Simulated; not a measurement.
**NH₃O (triplet): inputs that go wrong at distance O1–H3 along a hydrogen transfer = 1.186 Å**

2 inputs are run for NH₃O (triplet) as typed; the log has to tell whether the result can be used and what must change.

Method: the settings change from run to run; program: unnamed code, Gaussian basis.

### Step 1. What is computed

The geometry derives from fragments relaxed apart (PBE0/def2-TZVP) and kept rigid, so it is no stationary point. A hydrogen atom is moved between rigid fragments.

5 atoms, charge 0, spin multiplicity 3.

Atoms are counted from 1 here; the program's logs count them from 0.

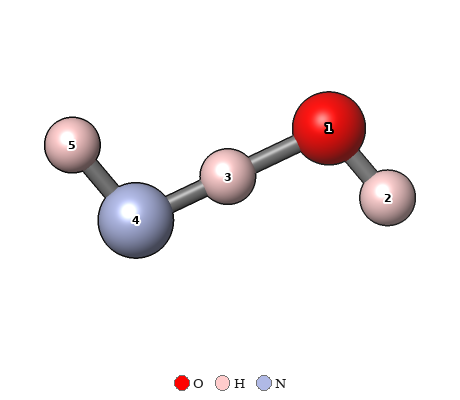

The geometry (oxygen red, hydrogen pink, nitrogen light blue); atoms are numbered from 1 in the order of the file.

### Step 2. Try 1

in.yaml

```yaml
crystal:
  periodic: [false, false, false]
  atoms:
    - {symbol: O, position_ang: [-1.065958, 0.002370, 0.000000]}
    - {symbol: H, position_ang: [-1.315267, 0.928945, 0.000000]}
    - {symbol: H, position_ang: [0.120042, 0.002370, 0.000000]}
    - {symbol: N, position_ang: [1.198042, 0.002370, 0.000000]}
    - {symbol: H, position_ang: [1.467124, -1.001857, 0.000000]}
basis:
  gaussian: {orbitals: cc-pVDZ, point_charges: [{charge: 0.50, position_ang: [4.017, -0.312, 0.762]}]}
magnetization: {spin_polarized: false, initial_magnetization: 2}
hamiltonian: {pseudopotentials: {relativity: none}}
correlation: {method: full_ci, electrons: valence}
accuracy: high
output: {forces: true}
```

Launch:

```console
$ dft run in.yaml --threads 1 --pin off --events-out ev --progress --plain --max-ram 2393MiB
```

Output:

```text
Error: YAML parse error: error: line 13 column 23: unknown variant `full_ci`, expected one of mp2, rpa, ccsd, ccsd_t, bccd, bccd_t, ccsdt, ccsdt_q, ccsdt_q_b, ccsdtq, fci, sc_nevpt2, fic_nevpt4_sd, fic_mrcisd_q, fic_mrcisd_q_relaxed
  --> <input>:13:23
   |
11 | magnetization: {spin_polarized: false, initial_magnetization: 2}
12 | hamiltonian: {pseudopotentials: {relativity: none}}
13 | correlation: {method: full_ci, electrons: valence}
   |                       ^ unknown variant `full_ci`, expected one of mp2, rpa, ccsd, ccsd_t, bccd, bccd_t, ccsdt, ccsdt_q, ccsdt_q_b, ccsdtq, fci, sc_nevpt2, fic_nevpt4_sd, fic_mrcisd_q, fic_mrcisd_q_relaxed
14 | accuracy: high
15 | output: {forces: true}
   |
```

Wall time 0.03 s (1 thread of Arm Neoverse V1, shared host).

What is wrong: The run was refused. The method's name isn't one that the program knows. Cure: name one from the list in the message.

### Step 3. Try 2

in.yaml

```yaml
crystal:
  periodic: [false, false, false]
  atoms:
    - {symbol: O, position_ang: [-1.065958, 0.002370, 0.000000]}
    - {symbol: H, position_ang: [-1.315267, 0.928945, 0.000000]}
    - {symbol: H, position_ang: [0.120042, 0.002370, 0.000000]}
    - {symbol: N, position_ang: [1.198042, 0.002370, 0.000000]}
    - {symbol: H, position_ang: [1.467124, -1.001857, 0.000000]}
basis:
  gaussian: {orbitals: cc-pVDZ}
magnetization: {spin_polarized: true, initial_magnetization: 3}
hamiltonian: {pseudopotentials: {relativity: none}}
correlation: {method: mp2, electrons: outside_noble_gas}
accuracy: high
```

Same command.

Output:

```text
Error: a molecule whose nuclei and cores have a total charge of 18 cannot have a net charge of 0 together with 3 unpaired electrons
```

Run time: 0.03 s. Hardware: 1 thread of Arm Neoverse V1, shared host.

Diagnosis: The run was refused. The number of unpaired electrons doesn't fit the electron count. To mend it, make charge and initial_magnetization agree.

### Step 4. How the runs ended

```csv
try,level,ended,cause,time
1,'full_ci'/cc-pVDZ,refused,the method's name isn't one that the program knows,0.03 s
2,MP2 on UHF/cc-pVDZ,refused,the number of unpaired electrons doesn't fit the electron count,0.03 s
```

2 refused.
